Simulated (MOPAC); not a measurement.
Run report: OF₂ (charge +1), frequency calculation

- system: OF₂, charge +1, multiplicity 2, SMILES F[O+]F
- method: PM6-ORG, unrestricted, dispersion built in (MOPAC 23.2.5)

The geometry was optimised with PM6-ORG.

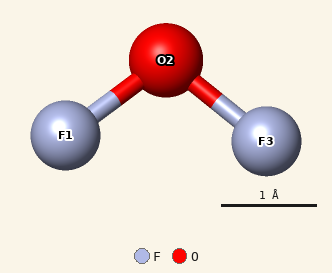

The structure as given in the input (ball-and-stick view, seen at a tilt; atoms are numbered from 1 in the order of the input). Bond lengths as drawn: F–O 1.38 Å.

## Input (f2o.mop)
```
PM6-ORG THERMO(200,600,200) CHARGE=1 DOUBLET UHF FORCE AUX(PRECISION=9) THREADS=1
F2O
F[O+]F
F      0.929673 +1    -0.344761 +1     0.465095 +1
O     -0.000706 +1     0.576714 +1     0.043785 +1
F     -0.936811 +1    -0.243728 +1    -0.541714 +1
```

Machine: 1 thread of Arm Neoverse N1, 98 GiB of memory available, shared host.

Launched with:
```bash
mopac f2o.mop
```

## Log
```
MOPAC v23.2.5
PM6-ORG CALCULATION RESULTS

 *  PM6-ORG    - The PM6-ORG Hamiltonian to be used
 *  DOUBLET    - SPIN STATE DEFINED AS A DOUBLET
 *  UHF        - UNRESTRICTED HARTREE-FOCK CALCULATION
 *
 *
 *
 *                 CHARGE ON SYSTEM = +1
 *
 *
 *
 *  FORCE      - FORCE CALCULATION SPECIFIED
 *  THREADS=1  - MULTI-THREADING NOT USED
 *  AUX        - OUTPUT AUXILIARY INFORMATION
 *  THERMO     - THERMODYNAMIC QUANTITIES TO BE CALCULATED
PM6-ORG THERMO(200,600,200) CHARGE=1 DOUBLET UHF FORCE AUX(PRECISION=9) THREADS=1
 F2O
 F[O+]F
   ATOM   CHEMICAL          X               Y               Z
  NUMBER   SYMBOL      (ANGSTROMS)     (ANGSTROMS)     (ANGSTROMS)

     1       F          0.92967300  *  -0.34476100  *   0.46509500  *
     2       O         -0.00070600  *   0.57671400  *   0.04378500  *
     3       F         -0.93681100  *  -0.24372800  *  -0.54171400  *

          CARTESIAN COORDINATES

    NO.       ATOM           X           Y           Z

     1         F          0.9297     -0.3448      0.4651
     2         O         -0.0007      0.5767      0.0438
     3         F         -0.9368     -0.2437     -0.5417

           Empirical Formula: O F2  =     3 atoms

      MOLECULAR POINT GROUP   :   C2v

 DOUBLET STATE CALCULATION

          UHF CALCULATION, NO. OF ALPHA ELECTRONS =   10
                           NO. OF BETA  ELECTRONS =    9

          HEAT OF FORMATION =     289.545478 KCALS/MOLE

          CARTESIAN COORDINATE DERIVATIVES

   NUMBER  ATOM         X            Y            Z

     1       F     -0.003051    -0.003508     0.000000
     2       O     -0.001139     0.000345     0.000000
     3       F      0.004190     0.003163     0.000000

 DIPOLE           X         Y         Z       TOTAL
 POINT-CHG.     5.466     1.384     0.000     5.639
 HYBRID        -0.042     0.051    -0.000     0.066
 SUM            5.425     1.435    -0.000     5.611

          GRADIENT NORM =   0.00711

          MOLECULAR WEIGHT =   54.00

          ROTATIONAL CONSTANTS IN CM(-1)

          A =    1.95644637   B =    0.39369579   C =    0.32774387

           PRINCIPAL MOMENTS OF INERTIA IN UNITS OF 10**(-40)*GRAM-CM**2

          A =       14.3080   B =       71.1025   C =       85.4105

          ORIENTATION OF MOLECULE IN FORCE CALCULATION

    NO.       ATOM         X         Y         Z

     1          F      -0.9841   -0.4751    0.0000
     2          O       0.3915   -0.4751    0.0000
     3          F       0.6544    0.8752    0.0000

    FIRST DERIVATIVES WILL BE USED IN THE CALCULATION OF SECOND DERIVATIVES

          ESTIMATED TIME TO COMPLETE CALCULATION =        0.14 SECONDS

    FOR POINT-GROUP C2v  THERE ARE   4 UNIQUE SYMMETRY FUNCTIONS.

 STEP:   1 TIME =     0.00 SECS, INTEGRAL =      0.00 TIME LEFT: 172799.99
 STEP:   2 TIME =     0.01 SECS, INTEGRAL =      0.01 TIME LEFT: 172799.98
 STEP:   3 TIME =     0.01 SECS, INTEGRAL =      0.02 TIME LEFT: 172799.98
 STEP:   4 TIME =     0.01 SECS, INTEGRAL =      0.02 TIME LEFT: 172799.97
 STEP:   5 TIME =     0.01 SECS, INTEGRAL =      0.03 TIME LEFT: 172799.96
 STEP:   6 TIME =     0.01 SECS, INTEGRAL =      0.04 TIME LEFT: 172799.95
 STEP:   7                       INTEGRAL =      0.04 TIME LEFT: 172799.95
 STEP:   8                       INTEGRAL =      0.04 TIME LEFT: 172799.95
 STEP:   9                       INTEGRAL =      0.04 TIME LEFT: 172799.95

(To convert to Hartree/Bohr^2, multiply by (10^(-21) x N x a0^2)/(4.184 x 627.51) =  0.0642)

           FORCE MATRIX IN MILLIDYNES/ANGSTROM

                  F  1       O  2       F  3
 ------------------------------------------
     F    1   5.811343
     O    2   5.441328   8.212244
     F    3   1.086751   5.437783   5.811343

          HEAT OF FORMATION =     289.545478 KCALS/MOLE

          ZERO POINT ENERGY       3.579 KCAL/MOL

           NORMAL COORDINATE ANALYSIS (Total motion = 1 Angstrom)

   Root No.       1         2         3

                 1 A1      1 B2      2 A1

                 409.0    1026.9    1067.3

           1   -0.1925   -0.2609    0.2796
           2   -0.3080   -0.0000   -0.0100
           3    0.0000   -0.0000    0.0000
           4   -0.1740    0.3690   -0.2802
           5    0.2112    0.3041    0.3400
           6   -0.0000   -0.0000   -0.0000
           7    0.3391   -0.0499   -0.0436
           8    0.1301   -0.2561   -0.2763
           9   -0.0000    0.0000    0.0000

           MASS-WEIGHTED COORDINATE ANALYSIS (NORMAL COORDINATES)

   Root No.       1         2         3

                 1 A1      1 B2      2 A1

                 409.0    1026.9    1067.3

           1   -0.3368   -0.4551    0.4943
           2   -0.5387   -0.0000   -0.0176
           3    0.0000   -0.0000    0.0000
           4   -0.2793    0.5907   -0.4545
           5    0.3389    0.4868    0.5515
           6   -0.0000   -0.0000   -0.0000
           7    0.5931   -0.0870   -0.0771
           8    0.2276   -0.4467   -0.4885
           9   -0.0000    0.0000    0.0000

          DESCRIPTION OF VIBRATIONS

 VIBRATION          1    1A1         ATOM PAIR     ENERGY CONTRIBUTION    RADIAL
 FREQUENCY           409.00         F 1 -- F 3         +49.6% (115.0%)    100.0%
 TRANSITION DIPOLE   0.6476         F 1 -- O 2         +25.2% ( 82.0%)      0.4%
 TRAVEL (Ang.)       0.1559         O 2 -- F 3         +25.2% ( 82.0%)      0.4%
 REDUCED MASS        6.7833
 EFFECTIVE MASS     18.4878
 FORCE CONSTANT      0.6686

 VIBRATION          2    1B2         ATOM PAIR     ENERGY CONTRIBUTION    RADIAL
 FREQUENCY          1026.94         F 1 -- O 2         +44.5% ( 82.9%)     82.2%
 TRANSITION DIPOLE   2.0486         O 2 -- F 3         +44.5% ( 82.9%)     82.2%
 TRAVEL (Ang.)       0.0960         F 1 -- F 3         +11.1% ( 41.4%)      0.0%
 REDUCED MASS        7.1202
 EFFECTIVE MASS     17.2094
 FORCE CONSTANT      4.4242

 VIBRATION          3    2A1         ATOM PAIR     ENERGY CONTRIBUTION    RADIAL
 FREQUENCY          1067.35         F 1 -- O 2         +41.5% ( 78.8%)     73.5%
 TRANSITION DIPOLE   0.6446         O 2 -- F 3         +41.5% ( 78.8%)     73.5%
 TRAVEL (Ang.)       0.0990         F 1 -- F 3         +17.0% ( 50.4%)    100.0%
 REDUCED MASS        6.4478
 EFFECTIVE MASS     17.4360
 FORCE CONSTANT      4.3279

      SYMMETRY NUMBER FOR POINT-GROUP C2v =  2

          SYSTEM IS A GROUND STATE

 F[O+]F
 F2O

          MOLECULE IS NOT LINEAR

          THERE ARE  3 GENUINE VIBRATIONS IN THIS SYSTEM
          THIS THERMODYNAMICS CALCULATION IS LIMITED TO
          MOLECULES WHICH HAVE NO INTERNAL ROTATIONS

                    CALCULATED THERMODYNAMIC PROPERTIES
                                          *
   TEMP. (K)   PARTITION FUNCTION   H.O.F.    ENTHALPY  HEAT CAPACITY ENTROPY
                                   KCAL/MOL   CAL/MOLE    CAL/K/MOL  CAL/K/MOL

 298.00  VIB.     0.1176D+01                   226.9928     2.1069     1.0842
         ROT.     0.5258D+04                   888.2803     2.9808    20.0061
         INT.     0.6184D+04                  1115.2731     5.0877    21.0903
         TRA.     0.3836D+27                  1480.4672     4.9680    37.8788
         TOT.                      289.545    2595.7402    10.0558    58.9691

 200.00  VIB.     0.1057D+01                    68.3434     1.1327     0.4515
         ROT.     0.2891D+04                   596.1613     2.9808    18.8174
         INT.     0.3055D+04                   664.5046     4.1135    19.2690
         TRA.     0.2109D+27                   993.6021     4.9680    35.8977
         TOT.                      288.608    1658.1068     9.0815    55.1666

 400.00  VIB.     0.1361D+01                   490.6218     3.0319     1.8383
         ROT.     0.8176D+04                  1192.3226     2.9808    20.8835
         INT.     0.1112D+05                  1682.9444     6.0127    22.7219
         TRA.     0.5965D+27                  1987.2043     4.9680    39.3413
         TOT.                      290.620    3670.1486    10.9807    62.0631

 600.00  VIB.     0.1896D+01                  1231.0463     4.2452     3.3228
         ROT.     0.1502D+05                  1788.4838     2.9808    22.0922
         INT.     0.2848D+05                  3019.5301     7.2260    25.4149
         TRA.     0.1096D+28                  2980.8064     4.9680    41.3556
         TOT.                      292.950    6000.3365    12.1940    66.7706

   *: NOTE: HEATS OF FORMATION ARE RELATIVE TO THE
            ELEMENTS IN THEIR STANDARD STATE AT 298K
              (=  Standard Enthalpy of Formation).

            Hvib:  Zero-point energy is not included.
                   frequencies of less than zero cm-1 are not included.
            Hrot = (3/2)RT
            Htra = (3/2)RT + pV = (5/2)RT

            Heat capacity is Cp, not Cv

           FORCE CONSTANT IN CARTESIAN COORDINATES (Millidynes/A)

    ATOM   CHEMICAL       X               Y               Z
   NUMBER   SYMBOL  FORCE CONSTANT  FORCE CONSTANT  FORCE CONSTANT

      1       F        5.767693        0.553876        0.005278
      2       O        5.814552        5.806558        0.008106
      3       F        0.830749        5.490820        0.005278

 *                    *
 * JOB ENDED NORMALLY *
 *                    *

 TOTAL JOB TIME:             0.05 SECONDS

 == MOPAC DONE ==
```

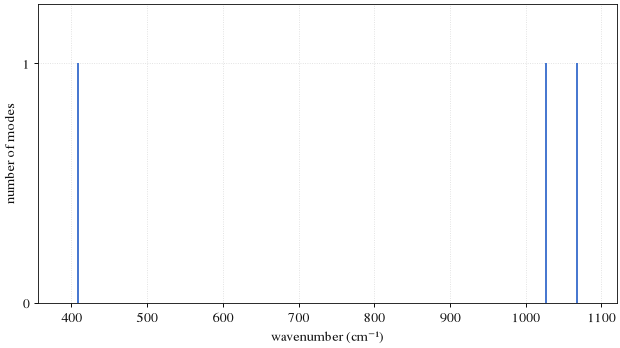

Harmonic vibrational wavenumbers from the force constants; neighbouring modes closer than 3 cm⁻¹ are counted in one stick. 3 modes from 409 to 1067 cm⁻¹, none imaginary.

## Results in brief

- outcome: converged
- heat of formation: 289.55 kcal/mol
- basis functions: 12
- zero-point energy: 0.005703 hartree
- wavenumbers, lowest and highest: 409 and 1067 cm⁻¹
- peak memory: 0.08 GiB

MOPAC's energies along a path are heats of formation.
